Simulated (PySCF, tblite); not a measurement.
# ClGeHSe: diradical character

Wanted: diradical character for ClGeHSe (`[Cl][Ge][SeH]`).

Computed with tblite 0.8.0 and PySCF 2.14.0 and routines of our own; the level stands in each step. Atoms count from 0.

## (1) The starting structure

4 atoms, charge 0, high-spin multiplicity 3; geometry from: distance geometry.

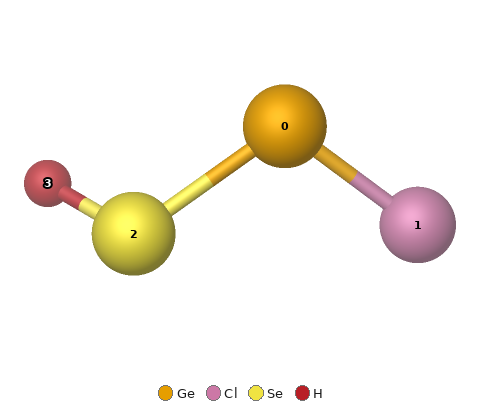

The starting geometry (germanium amber, chlorine pink, selenium yellow, hydrogen red).

## (2) Geometry optimisation with GFN2-xTB, multiplicity 3

What the job is given:

```
{"job": {"kind": "relax", "method": "GFN2-xTB"}, "charge": 0, "multiplicity": 3}
Ge     0.816200     0.855300     0.185900
Cl     2.492300    -0.433900    -0.230300
Se    -1.097600    -0.492400     0.467500
H     -2.210900     0.071000    -0.423100
```

Started as:

```bash
> OMP_NUM_THREADS=1 python exch_run.py task.json out
```

The driver reads the jobs from task.json and runs them one after another.

The program printed:

```text
step      E/eV     max force
  0    -276.39829    0.564
  1    -276.40972    0.522
  2    -276.44495    0.318
  3    -276.44795    0.277
  4    -276.46810    0.283
  5    -276.47241    0.312
  6    -276.48725    0.355
  7    -276.49342    0.337
  8    -276.50628    0.231
  9    -276.50999    0.196
 10    -276.51160    0.140
 11    -276.51324    0.109
 12    -276.51452    0.103
 13    -276.51524    0.086
 14    -276.51563    0.075
 15    -276.51645    0.090
 16    -276.51797    0.128
 17    -276.52025    0.148
 18    -276.52216    0.106
 19    -276.52292    0.037
 20    -276.52299    0.014
```

Along the way:

```tsv
step	energy from step 0 (eV)	largest force (eV/Å)
0	0.0000	0.5638
1	-0.0114	0.5225
2	-0.0467	0.3182
3	-0.0497	0.2772
4	-0.0698	0.2832
5	-0.0741	0.3124
6	-0.0890	0.3549
7	-0.0951	0.3374
8	-0.1080	0.2306
9	-0.1117	0.1957
10	-0.1133	0.1402
11	-0.1150	0.1091
12	-0.1162	0.1033
13	-0.1170	0.0861
14	-0.1173	0.0746
15	-0.1182	0.0898
16	-0.1197	0.1279
17	-0.1220	0.1482
18	-0.1239	0.1060
19	-0.1246	0.0372
20	-0.1247	0.0145
```

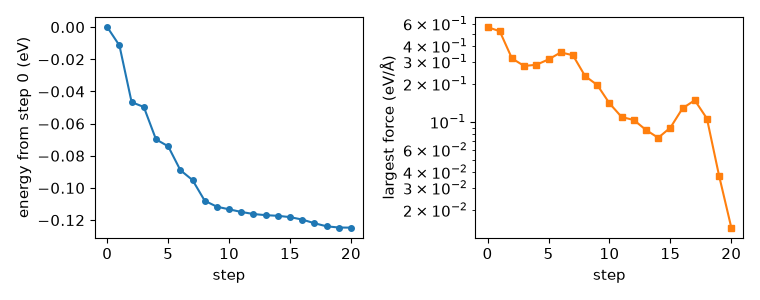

Energy and force, step by step.

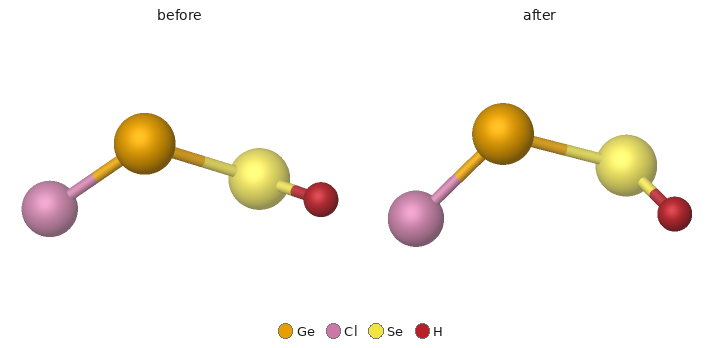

The geometry before (left) and after (right).

Distances of close pairs at the start and the end, largest changes first:

```tsv
bond	before (Å)	after (Å)	change (Å)
Ge0–Se2	2.358	2.392	+0.035
Ge0–Cl1	2.155	2.176	+0.021
Se2–H3	1.533	1.535	+0.002
```

The next job starts from the end point, and lists it.

## (3) Optimising the geometry at PBE0-D3(BJ)/def2-SVP, multiplicity 3

What the job is given:

```
{"job": {"kind": "geom", "xc": "PBE0", "basis": "def2-SVP", "d3": "d3bj", "grid": 1, "mult": 3}, "charge": 0, "multiplicity": 3}
Ge     0.879268     0.860794     0.392109
Cl     2.408387    -0.445073    -0.439651
Se    -1.191740    -0.315414     0.618293
H     -2.075446    -0.090762    -0.616459
```

The program printed:

```text
step   0  E = -4937.95566057  max force = 0.015458
step   1  E = -4937.96003414  max force = 0.005093
step   2  E = -4937.96084686  max force = 0.001763
step   3  E = -4937.96096627  max force = 0.000957
step   4  E = -4937.96101882  max force = 0.000467
step   5  E = -4937.96102226  max force = 0.000556
step   6  E = -4937.96101927  max force = 0.000773
step   7  E = -4937.96102296  max force = 0.000729
step   8  E = -4937.96102593  max force = 0.000679
step   9  E = -4937.96102790  max force = 0.000629
step  10  E = -4937.96102851  max force = 0.000602
step  11  E = -4937.96102873  max force = 0.000587
step  12  E = -4937.96102882  max force = 0.000583
step  13  E = -4937.96102886  max force = 0.000580
step  14  E = -4937.96102889  max force = 0.000578
step  15  E = -4937.96102892  max force = 0.000575
step  16  E = -4937.96102894  max force = 0.000572
step  17  E = -4937.96102896  max force = 0.000570
step  18  E = -4937.96102899  max force = 0.000567
step  19  E = -4937.96102900  max force = 0.000564
step  20  E = -4937.96102902  max force = 0.000562
step  21  E = -4937.96102904  max force = 0.000559
step  22  E = -4937.96102905  max force = 0.000556
step  23  E = -4937.96102906  max force = 0.000554
step  24  E = -4937.96102908  max force = 0.000551
step  25  E = -4937.96102909  max force = 0.000548
step  26  E = -4937.96102909  max force = 0.000546
step  27  E = -4937.96102910  max force = 0.000542
step  28  E = -4937.96102910  max force = 0.000539
step  29  E = -4937.96102911  max force = 0.000537
step  30  E = -4937.96102911  max force = 0.000534
step  31  E = -4937.96102911  max force = 0.000531
step  32  E = -4937.96102911  max force = 0.000528
step  33  E = -4937.96102912  max force = 0.000525
step  34  E = -4937.96102912  max force = 0.000522
step  35  E = -4937.96102911  max force = 0.000519
step  36  E = -4937.96102911  max force = 0.000516
step  37  E = -4937.96102911  max force = 0.000517
step  38  E = -4937.96102911  max force = 0.000522
step  39  E = -4937.96102911  max force = 0.000522
step  40  E = -4937.96102911  max force = 0.000527
step  41  E = -4937.96102911  max force = 0.000533
step  42  E = -4937.96102912  max force = 0.000532
step  43  E = -4937.96102912  max force = 0.000538
step  44  E = -4937.96102913  max force = 0.000544
optimisation converged
```

Run time: 2.5 min. Hardware: 1 thread of AMD EPYC 7R43, shared host; peak memory 0.37 GiB.

Relaxation path: (not every step is listed)

```tsv
step	energy from step 0 (eV)	largest force component (eV/Å)
0	0.0000	0.7949
1	-0.1190	0.2619
2	-0.1411	0.0907
3	-0.1444	0.0492
4	-0.1458	0.0240
5	-0.1459	0.0286
6	-0.1458	0.0397
7	-0.1459	0.0375
8	-0.1460	0.0349
11	-0.1461	0.0302
14	-0.1461	0.0297
17	-0.1461	0.0293
20	-0.1461	0.0289
23	-0.1461	0.0285
26	-0.1461	0.0281
29	-0.1461	0.0276
32	-0.1461	0.0272
35	-0.1461	0.0267
38	-0.1461	0.0268
39	-0.1461	0.0268
40	-0.1461	0.0271
41	-0.1461	0.0274
42	-0.1461	0.0274
43	-0.1461	0.0277
44	-0.1461	0.0280
```

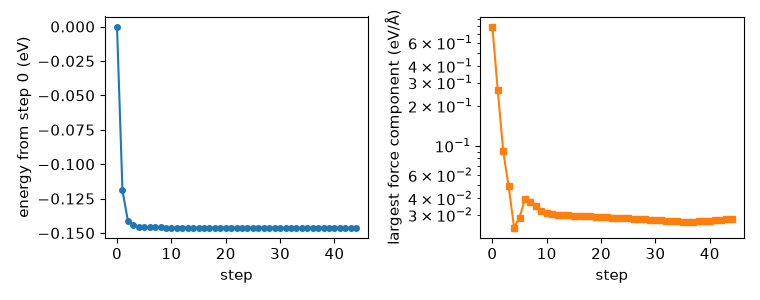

Energy and largest force along the relaxation.

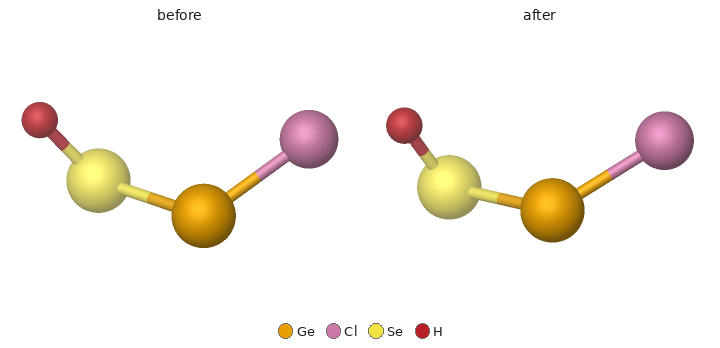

Before and after, at one scale.

Distances of close pairs at the start and the end, largest changes first:

```tsv
bond	before (Å)	after (Å)	change (Å)
Se2–H3	1.535	1.479	-0.056
Ge0–Se2	2.392	2.354	-0.039
Ge0–Cl1	2.176	2.185	+0.009
```

The final coordinates are the input of the step that follows.

```tsv
at the end point	value
point group (found at 0.08 Å tolerance)	C1
dipole moment (D)	n/a
⟨S²⟩	2.007
```

## (4) Geometry optimisation at PBE0-D3(BJ)/def2-SVP, multiplicity 1 (broken symmetry allowed)

What the job is given:

```
{"job": {"kind": "geom", "xc": "PBE0", "basis": "def2-SVP", "d3": "d3bj", "grid": 1, "mult": 1, "from_first": true, "bs": true}, "charge": 0, "multiplicity": 1}
Ge     0.757219     0.768478     0.312788
Cl     2.446642    -0.338429    -0.519753
Se    -1.272835    -0.345252     0.734182
H     -1.910557    -0.075252    -0.572925
```

The program printed:

```text
step   0  E = -4938.00938379  max force = 0.032566
step   1  E = -4938.01703304  max force = 0.013138
step   2  E = -4938.01994224  max force = 0.002380
step   3  E = -4938.02005797  max force = 0.000716
step   4  E = -4938.02014358  max force = 0.001052
step   5  E = -4938.02075261  max force = 0.014523
step   6  E = -4938.02214928  max force = 0.011066
step   7  E = -4938.03362199  max force = 0.016001
step   8  E = -4938.03360045  max force = 0.010176
step   9  E = -4938.03715053  max force = 0.003117
step  10  E = -4938.03720585  max force = 0.000792
step  11  E = -4938.03720274  max force = 0.000447
step  12  E = -4938.03719978  max force = 0.001208
step  13  E = -4938.03720470  max force = 0.000917
step  14  E = -4938.03721044  max force = 0.000482
step  15  E = -4938.03721355  max force = 0.000395
optimisation converged
```

Run time: 63 s. Hardware: 1 thread of AMD EPYC 7R43, shared host; peak memory 0.39 GiB.

The steps of the relaxation:

```tsv
step	energy from step 0 (eV)	largest force component (eV/Å)
0	0.0000	1.6746
1	-0.2081	0.6756
2	-0.2873	0.1224
3	-0.2905	0.0368
4	-0.2928	0.0541
5	-0.3094	0.7468
6	-0.3474	0.5690
7	-0.6596	0.8228
8	-0.6590	0.5233
9	-0.7556	0.1603
10	-0.7571	0.0407
11	-0.7570	0.0230
12	-0.7569	0.0621
13	-0.7570	0.0472
14	-0.7572	0.0248
15	-0.7573	0.0203
```

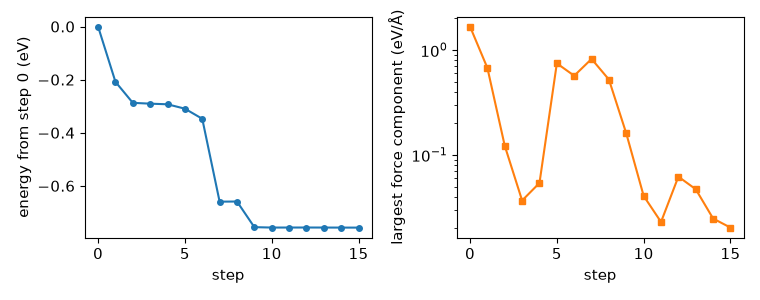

Energy and force, step by step.

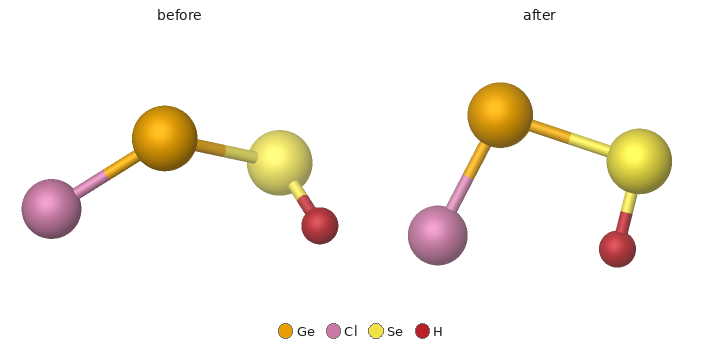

Before and after, at one scale.

Distances of close pairs at the start and the end, largest changes first:

```tsv
bond	before (Å)	after (Å)	change (Å)
Ge0–Se2	2.354	2.376	+0.023
Ge0–Cl1	2.185	2.207	+0.022
Se2–H3	1.479	1.471	-0.008
```

Final coordinates:

```
Ge    0.8935    0.5987    0.9693
Cl    1.7141   -0.7160   -0.6013
Se   -1.4025    0.5150    0.3633
H    -1.1846   -0.3882   -0.7770
```

```tsv
at the end point	value
point group (found at 0.08 Å tolerance)	Cs
dipole moment (D)	n/a
⟨S²⟩	0.000
```

## (5) Diradical character: CASSCF and SC-NEVPT2/def2-SVP (2,2), geometry of multiplicity 3

What the job is given:

```
{"job": {"kind": "cas", "basis": "def2-SVP", "active": "magnetic"}, "charge": 0, "high_spin_multiplicity": 3}
Ge     0.757219     0.768478     0.312788
Cl     2.446642    -0.338429    -0.519753
Se    -1.272835    -0.345252     0.734182
H     -1.910557    -0.075252    -0.572925
```

Level: CASSCF and SC-NEVPT2/def2-SVP spin states, gas phase.

The program printed:

```text
start orbitals: natural orbitals of the high-spin HF determinant (converged)
active space: 2 electrons in 2 orbitals, 41 closed; orbitals optimised for multiplicities 3 1
macro   0  E = -4934.6116524445  dE =  0.000e+00  |g| = 1.133e-01
macro   1  E = -4934.6138914944  dE = -2.239e-03  |g| = 4.109e-02
macro   2  E = -4934.6144130933  dE = -5.216e-04  |g| = 2.344e-02
macro   3  E = -4934.6145198001  dE = -1.067e-04  |g| = 1.066e-02
macro   4  E = -4934.6145448410  dE = -2.504e-05  |g| = 4.598e-03
macro   5  E = -4934.6145481435  dE = -3.303e-06  |g| = 2.140e-03
macro   6  E = -4934.6145486395  dE = -4.960e-07  |g| = 7.428e-04
macro   7  E = -4934.6145487001  dE = -6.053e-08  |g| = 2.836e-04
CASSCF converged, mean energy = -4934.6145487001
2S+1 = 3  root 0  E(CAS) = -4934.59299665  E(NEVPT2) = -4935.15220874  occupations 1.000 1.000
2S+1 = 1  root 0  E(CAS) = -4934.63610075  E(NEVPT2) = -4935.20136628  occupations 1.917 0.083
2S+1 = 1  root 1  E(CAS) = -4934.49267639  E(NEVPT2) = -4935.10543495  occupations 1.021 0.979
2S+1 = 1  root 2  E(CAS) = -4934.38477169  E(NEVPT2) = -4934.99104087  occupations 1.917 0.083
D(spin-spin) = -0.1702 cm-1, E/D = 0.137
D(spin-orbit) = -3.2441 cm-1, D(total) = -3.1268 cm-1, E/D = 0.024
```

Wall time 3.5 s (1 thread of AMD EPYC 7R43, shared host); peak memory 0.39 GiB.

In short:

```tsv
quantity	value
low less high spin (NEVPT2)	-30.8 kcal/mol
diradical index y0	0.08
zero-field D	-3.127 cm⁻¹
```

Mulliken spin populations of the high-spin state:

```tsv
atom	value (e)
Ge0	1.69
Cl1	0.13
Se2	0.16
H3	0.01
```

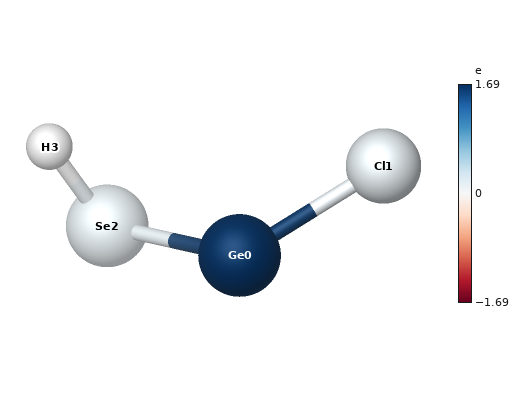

Mulliken spin populations of the high-spin state, as colours on the atoms.

The fields below are evaluated on a grid from the run's orbitals.

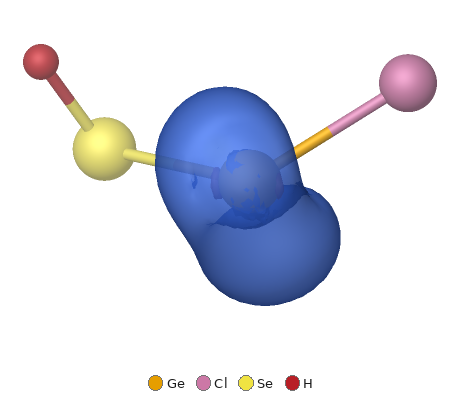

Spin density at ±0.1 e/Å³ (alpha excess blue, beta excess red).

## (6) Diradical character: CASSCF and SC-NEVPT2/def2-SVP (4,4), geometry of multiplicity 3

What the job is given:

```
{"job": {"kind": "cas", "basis": "def2-SVP", "active": "natural", "max": 4, "thr": 0.006, "orbitals": "high"}, "charge": 0, "high_spin_multiplicity": 3}
Ge     0.757219     0.768478     0.312788
Cl     2.446642    -0.338429    -0.519753
Se    -1.272835    -0.345252     0.734182
H     -1.910557    -0.075252    -0.572925
```

Level: CASSCF and SC-NEVPT2/def2-SVP spin states, gas phase.

The program printed:

```text
start orbitals: natural orbitals of the high-spin HF determinant (converged)
active space: 4 electrons in 4 orbitals, 40 closed; orbitals optimised for multiplicities 3
macro   0  E = -4934.6037341406  dE =  0.000e+00  |g| = 2.719e-02
macro   1  E = -4934.6051381607  dE = -1.404e-03  |g| = 1.763e-02
macro   2  E = -4934.6043972561  step rejected
macro   3  E = -4934.6066013713  dE = -1.463e-03  |g| = 1.164e-02
macro   4  E = -4934.6070416599  dE = -4.403e-04  |g| = 1.571e-02
macro   5  E = -4934.6072226817  dE = -1.810e-04  |g| = 7.294e-03
macro   6  E = -4934.6073687190  dE = -1.460e-04  |g| = 4.657e-03
macro   7  E = -4934.6074265908  dE = -5.787e-05  |g| = 5.730e-03
macro   8  E = -4934.6074786506  dE = -5.206e-05  |g| = 4.292e-03
macro   9  E = -4934.6075154866  dE = -3.684e-05  |g| = 3.399e-03
macro  10  E = -4934.6075361199  dE = -2.063e-05  |g| = 3.036e-03
macro  11  E = -4934.6075431891  dE = -7.069e-06  |g| = 1.908e-03
macro  12  E = -4934.6075458753  dE = -2.686e-06  |g| = 1.169e-03
macro  13  E = -4934.6075474189  dE = -1.544e-06  |g| = 9.062e-04
macro  14  E = -4934.6075487212  dE = -1.302e-06  |g| = 8.542e-04
macro  15  E = -4934.6075495351  dE = -8.139e-07  |g| = 6.499e-04
macro  16  E = -4934.6075497751  dE = -2.400e-07  |g| = 3.378e-04
macro  17  E = -4934.6075499362  dE = -1.610e-07  |g| = 2.734e-04
macro  18  E = -4934.6075499619  dE = -2.577e-08  |g| = 1.921e-04
CASSCF converged, mean energy = -4934.6075499619
2S+1 = 3  root 0  E(CAS) = -4934.60754996  E(NEVPT2) = -4935.15558591  occupations 1.975 1.001 1.000 0.024
2S+1 = 3  root 1  E(CAS) = -4934.40807807  E(NEVPT2) = -4934.98574082  occupations 1.764 1.104 0.974 0.158
2S+1 = 1  root 0  E(CAS) = -4934.64048606  E(NEVPT2) = -4935.20033652  occupations 1.981 1.925 0.071 0.023
2S+1 = 1  root 1  E(CAS) = -4934.54229734  E(NEVPT2) = -4935.11245516  occupations 1.969 1.104 0.896 0.032
2S+1 = 1  root 2  E(CAS) = -4934.42725111  E(NEVPT2) = -4935.00306224  occupations 1.950 1.927 0.114 0.009
D(spin-spin) = -0.1298 cm-1, E/D = 0.257
D(spin-orbit) = -6.2937 cm-1, D(total) = -6.1842 cm-1, E/D = 0.029
```

Wall time 2.6 s (1 thread of AMD EPYC 7R43, shared host); peak memory 0.39 GiB.

J and the spin gap of this run are not to be taken as properties: the orbitals were optimised for multiplicity 3 alone, so the other state lies too high.

(Part 1 of 4 ends here.)
